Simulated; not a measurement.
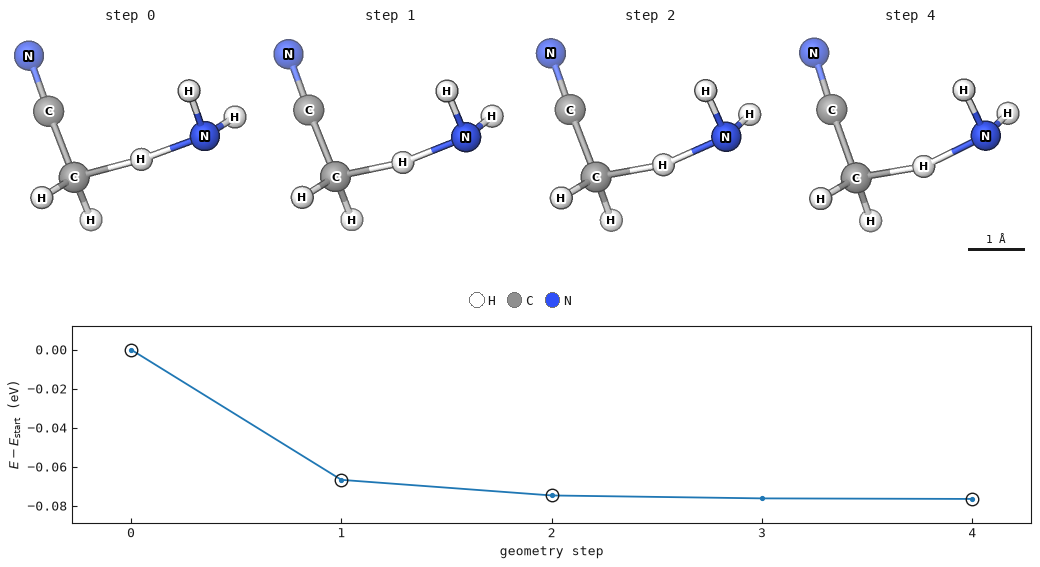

Frames of a constrained relaxation of C2H5N2 (multiplicity 2), marked on the history of the run. A ball-and-stick model, seen at a tilt.

The reaction that was planned forms H1–N5 and breaks H1–C2 (atoms numbered from 1 in input order).

Level of theory: UKS PBE0-D4/def2-SVP.

Input file:
```yaml
crystal:
  periodic: [false, false, false]
  atoms:
    - {symbol: H, position_ang: [0.487600, 0.054900, 0.428300]}
    - {symbol: C, position_ang: [0.420300, 0.055600, -0.965300]}
    - {symbol: C, position_ang: [-0.929300, -0.121100, -1.276100]}
    - {symbol: N, position_ang: [-2.049100, -0.279900, -1.493400]}
    - {symbol: N, position_ang: [0.436300, 0.035100, 1.765600]}
    - {symbol: H, position_ang: [1.063200, -0.778400, -1.216900]}
    - {symbol: H, position_ang: [0.825400, 1.028900, -1.211100]}
    - {symbol: H, position_ang: [-0.084800, -0.813400, 1.972000]}
    - {symbol: H, position_ang: [-0.169600, 0.818300, 1.996800]}
basis:
  gaussian: {orbitals: def2-SVP}
magnetization: {spin_polarized: true, initial_magnetization: 1}
hamiltonian: {xc: pbe0, dispersion: d4}
relax: {f_tol: 0.04, max_steps: 150, escape_saddle: false, constraints: [{distance: [0, 4]}, {distance: [0, 1]}]}
```

Command:
```bash
dft run in.yaml --threads 4 --pin off --events-out ev --progress --plain --max-ram 9574MiB
```

Question: What happens along the run?

Answer: Over 4 geometry steps the energy falls by 0.076 eV. The largest force component left free by the constraints goes from 1.4 to 0.0071 eV/Å. The atom that moves furthest after the best rigid fit is H9 (0.16 Å). By element the largest moves are H 0.16 Å, N 0.11 Å, C 0.07 Å. Among the contacts that change: C2–C3 1.396 → 1.426 Å, C2–H6 1.083 → 1.097 Å, N5–H8 1.017 → 1.029 Å, C3–N4 1.152 → 1.162 Å. Among the angles between lasting bonds that change: C2–H1–N5 175.0° → 163.4°, H8–N5–H9 106.9° → 102.9°, H1–C2–C3 105.6° → 109.3°. From step 0 to 1: H1 moves most (0.07 Å), energy −0.067 eV. From step 1 to 2: H9 moves most (0.06 Å), energy −0.008 eV. From step 2 to 4: N4 moves most (0.06 Å), energy −0.002 eV.

```csv
step,"E − E(0), eV","largest force component, eV/Å"
0,0.0000,1.3515
1,-0.0667,0.4740
2,-0.0747,0.1228
3,-0.0762,0.0733
4,-0.0765,0.0071
```

Timing: the PBE0-D4/def2-SVP run behind this (9 atoms in its input) needed 7.5 s on 4 threads of Arm Neoverse V1. The host was shared, and the program was a development build.
